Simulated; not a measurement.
**GaP: density, localisation and related maps**

The calculation's input:

```
crystal:
  lattice:
    - [3.45666, 0.0, 0.0]
    - [0.0, 3.45666, 0.0]
    - [0.0, 0.0, 2.80256]
  atoms:
    - { symbol: Ga, position: [0.0, 0.0, 0.0] }
    - { symbol: P, position: [0.5, 0.5, 0.5] }
hamiltonian:
  xc: r2scan50
  pseudopotentials: { kind: paw }
kpoints:
  mp_grid: { grid: [4, 4, 5] }
scf:
  occupations: { method: fermi_dirac, width: 0.05 }
output:
  forces: true
  stress: true
  eigenvalues: true
  write_density: true
  write_potential: true
  elf: true
  volumetric_format: npy
```

Below, planes, directions and counts refer to the conventional cell (a = 3.46 Å, b = 3.46 Å, c = 2.80 Å, α = 90.00°, β = 90.00°, γ = 90.00°).

Space group P4/mmm; a generated structure, not necessarily the stable one; computed pressure about −3 GPa in this cell.

These are results of an electronic-structure code, Kohn-Sham DFT of a periodic cell, r2SCAN50, built-in PAW, not measurements.

Core electrons are frozen (PAW), and the valence fields are smoothed inside the atomic spheres.

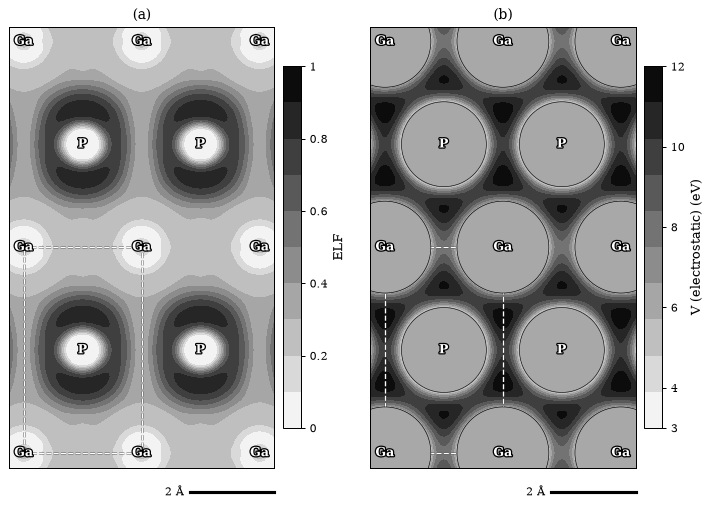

Figure 1. (a) electron localisation function; (b) electrostatic potential energy of an electron on the (110) plane of the conventional cell. Grey discs cover the atomic cores in the potential map.

Question: Read the bonding off the picture.

Answer: The plane passes through Ga and P nuclei. Ga–Ga (2.80 Å): the ELF is about 0.25 at the midpoint: no shared electron pair shows on this line. Ga–P (2.82 Å): the ELF peaks at about 0.85 in the valence shell of P, 0.8 Å from its nucleus, and is about 0.50 at the midpoint. Outside the cores the potential energy rises away from the atoms and is highest about 1.6 Å from the nearest atoms; its zero is arbitrary.

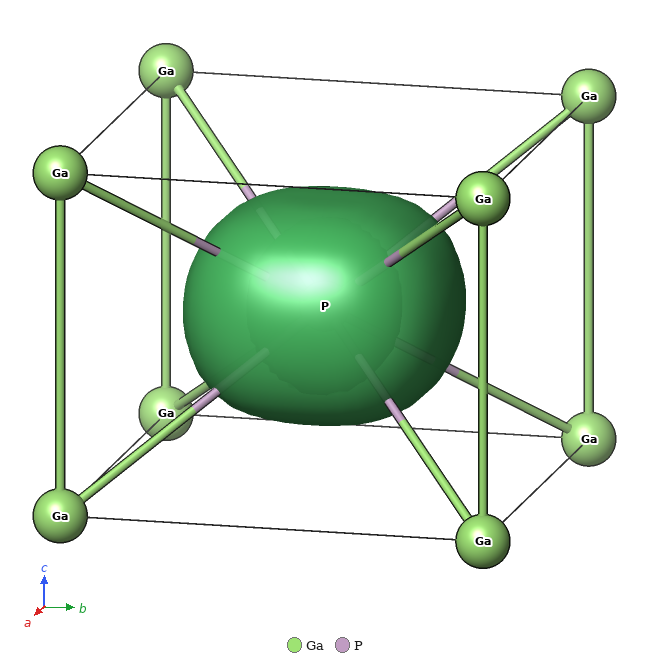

Figure 2. Isosurface of the ELF at 0.7 (green), seen slightly off an axis. Core shells and regions of very low density are left out. Sticks mark near contacts.

Question: Describe the localisation domains.

Answer: The surface consists of one region wrapped around P (its valence shell), counted in one cell of 2 atoms. Any copies at cell faces, edges or corners count once.

Question: Metal or insulator at this level of theory?

Answer: It is gapless in this calculation (a metal or semimetal).

Timing: the r2SCAN50 single point behind this (2 atoms in its input) took 35 s of wall time on one NVIDIA H100 GPU, with 2 threads of AMD EPYC 7R13 (Zen 3). The host was shared, so the time is rough. The program was a development build.
